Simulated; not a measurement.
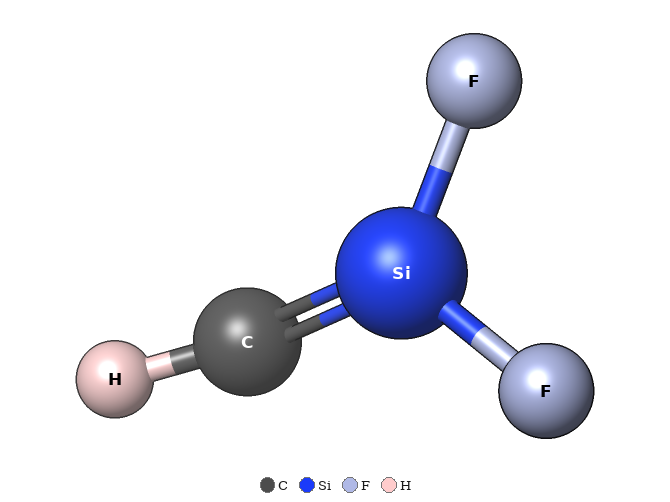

Charge 0, doublet. The geometry was computed by an optimisation with PBE0-D4/def2-TZVP. No frequency run is at hand to confirm it as a minimum. Properties computed with UHF-CCSD(T), frozen core/def2-TZVPP.

Q: What is the ⟨S²⟩ of the determinant?

A: 1.062.

Q: Estimate the T1 diagnostic.

A: 0.041.

The determinant isn't a pure spin state (⟨S²⟩ up to 1.06).

Time and hardware: the CCSD(T)/def2-TZVPP run behind this (5 atoms in its input) needed 1.8 min (wall time) on 2 threads of Arm Neoverse V2. The host was shared with other jobs. The program was a development build.
